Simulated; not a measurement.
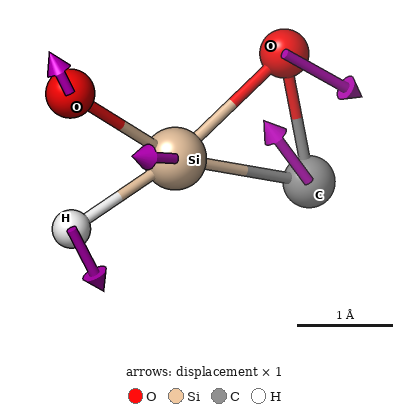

This is a relaxation of CHO₂Si (multiplicity 2). The starting structure is drawn; purple arrows show the displacements, at their true length. The two geometries are superimposed by the best rigid fit.

The picture is a ball-and-stick view, seen at a tilt.

The run was meant to prepare an end point of a later path (hydrogen shift) calculation, from a guessed geometry; whether the relaxed structure still is that end point isn't judged here.

These are results of an electronic-structure code, UKS CAM-B3LYP/def2-SVP, not measurements. (collinear spin; force threshold 0.02 eV/Å; at most 50 steps)

### Describe the change and its energy.

The atom that moves furthest after the best rigid fit is an O atom (1.11 Å). Largest moves by element: O 1.11 Å, C 0.88 Å, H 0.82 Å, Si 0.65 Å. Some distances before and after: O–Si 1.679 → 2.960 Å, C–O 1.467 → 1.155 Å, O–Si 1.602 → 1.532 Å, C–Si 1.768 → 1.838 Å. Bonds break: O–Si (1.68 → 2.96 Å). Among the angles between lasting bonds that change: Si–C–O 61.7° → 162.6°, O–Si–H 57.5° → 130.5°, O–Si–C 162.2° → 121.5°. The energy falls by 485.3 kJ/mol in 17 accepted moves (19 points after the start). The largest force component goes from 3.1 to 0.017 eV/Å. The line search rejected the trial steps at points 14, 16 of the run, counted from 0. The run took 17 s on 2 threads of AMD EPYC 9R45 96-Core Processor (Zen 5), with other jobs on the host, peak memory 0.19 GiB.
